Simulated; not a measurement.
**C4H9Cl3OTi: density, localisation and related maps**

The calculation's input:

```
crystal:
  periodic: [false, false, false]
  atoms:
    - {symbol: Ti, position_ang: [1.365529, -0.191280, -2.156601]}
    - {symbol: O, position_ang: [0.831511, 0.093405, -0.533433]}
    - {symbol: C, position_ang: [-0.179465, 0.083274, 0.501146]}
    - {symbol: C, position_ang: [-1.107042, -1.105080, 0.220209]}
    - {symbol: C, position_ang: [0.558337, -0.072120, 1.834247]}
    - {symbol: C, position_ang: [-0.921812, 1.419678, 0.406031]}
    - {symbol: H, position_ang: [-1.886568, -1.174596, 1.004768]}
    - {symbol: H, position_ang: [-1.606280, -0.983582, -0.761639]}
    - {symbol: H, position_ang: [-0.534068, -2.052946, 0.206148]}
    - {symbol: H, position_ang: [1.127073, -1.022417, 1.857328]}
    - {symbol: H, position_ang: [-0.169393, -0.078051, 2.669773]}
    - {symbol: H, position_ang: [1.265601, 0.765767, 1.990568]}
    - {symbol: H, position_ang: [-1.365116, 1.542078, -0.601770]}
    - {symbol: H, position_ang: [-0.230319, 2.264961, 0.591620]}
    - {symbol: H, position_ang: [-1.734454, 1.458302, 1.158299]}
    - {symbol: Cl, position_ang: [3.227359, 0.921226, -2.533168]}
    - {symbol: Cl, position_ang: [-0.276598, 0.494375, -3.457062]}
    - {symbol: Cl, position_ang: [1.635686, -2.363023, -2.396442]}
basis:
  gaussian: {orbitals: def2-TZVP, initial_orbitals: start.molden}
hamiltonian: {xc: pbe0, dispersion: d4}
scf: {omitted_lower_state_checks: [starts]}
output: {orbitals: {seedname: orbitals}}
```

Command:

```sh
dft run in.yaml --threads 2 --pin off --events-out ev --progress --plain --max-ram 32768MiB --backend cuda --devices 0, --max-vram 18GiB
```

Geometry: PBE-D4/def2-SVP.

Level of theory: RKS PBE0-D4/def2-TZVP.

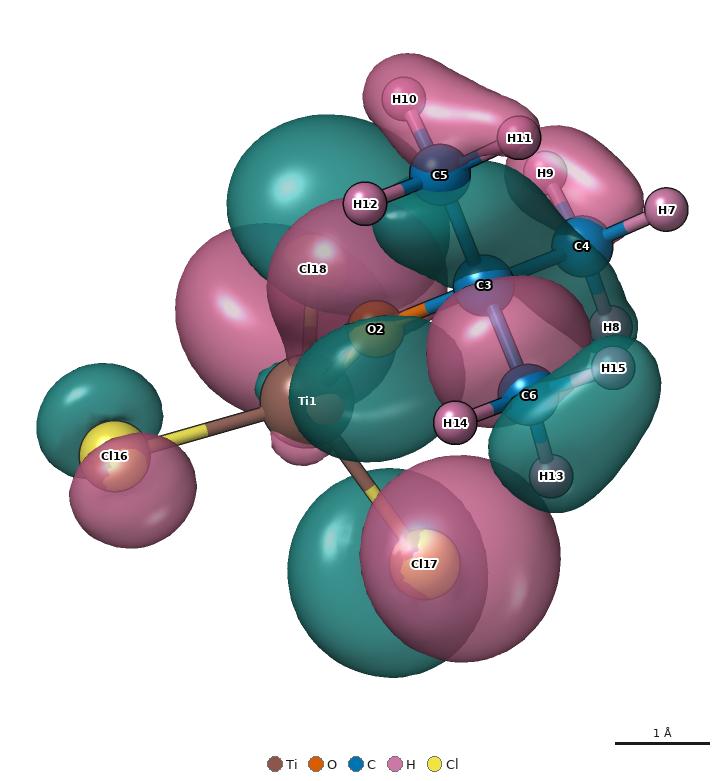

Figure 1. The HOMO at ±0.06 Å⁻³ᐟ² (teal and pink are the two phases), seen at an oblique angle.

**Describe this orbital and give its energy.**

By Hirshfeld shares it lies mainly on Cl18 (about 30 %), O2 (about 20 %), Cl17 (about 20 %), C6 (about 5 %) and C3 (about 5 %); largely a combination of lone pairs on Cl18, O2 and Cl17. Its energy is −8.90 eV.

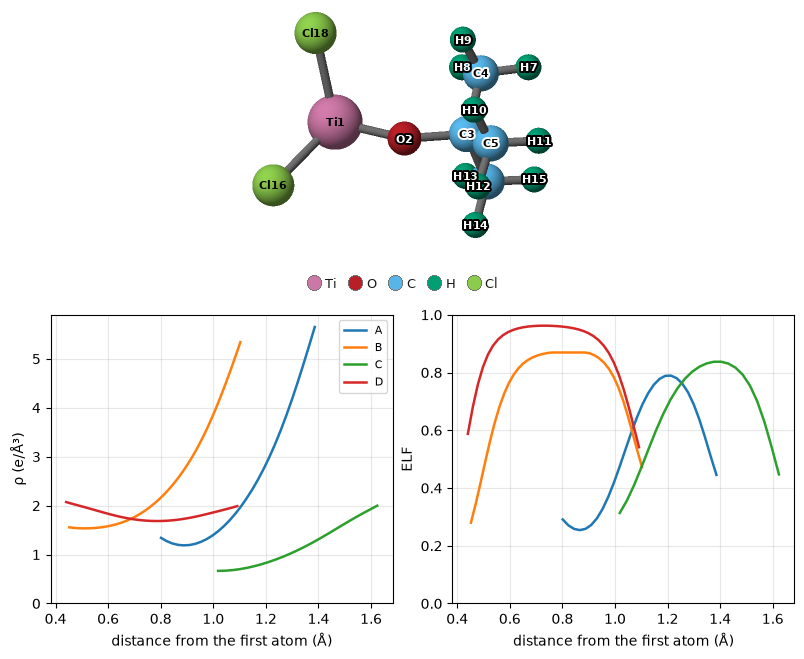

Figure 2. Electron density and ELF along straight lines between neighbouring atoms. The curves leave out the atomic cores. The structure is drawn too.

**Which curve belongs to which contact (C–C, C–O, Ti–Cl and Ti–O)? The first atom named is at distance zero.**

Curve A: Ti–O (1.73 Å): ρ at the midpoint is about 1.2 e/Å³; the ELF peaks at about 0.80 in the valence shell of O, 0.5 Å from its nucleus, and drops to about 0.25 between the two atoms. Curve B: C–O (1.45 Å): ρ at the midpoint is about 1.8 e/Å³, with its minimum of 1.5 e/Å³ about 0.5 Å from C; the ELF peaks at about 0.85 between the atoms, as expected for a shared but strongly polarised pair. Curve C: Ti–Cl (2.20 Å): the density is about 0.7 e/Å³ at the midpoint; the ELF peaks at about 0.85 in the valence shell of Cl, 0.8 Å from its nucleus, and is about 0.45 at the midpoint. Curve D: C–C (1.53 Å): ρ is about 1.7 e/Å³ halfway; the ELF peaks at about 0.95 between the atoms, as expected for a shared electron pair.

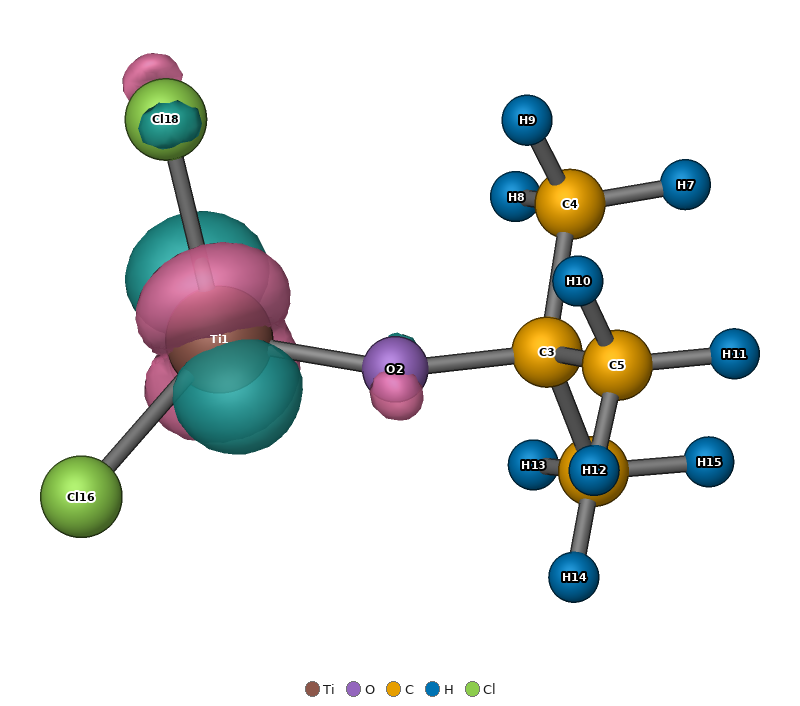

Figure 3. One frontier orbital at ±0.2 Å⁻³ᐟ² (teal and pink are the two phases), seen at a tilt.

**Which orbital is it: HOMO or LUMO?**

The LUMO, at −2.98 eV. Its weight (Hirshfeld) is mainly on Ti1 (about 75 %), Cl17 (about 10 %) and Cl18 (about 10 %).

Timing: the PBE0-D4/def2-TZVP single point behind this (18 atoms in its input) took 11 s on one NVIDIA H100 GPU, with 2 threads of AMD EPYC 7R13. The host and GPU were shared, and the program was a development build.
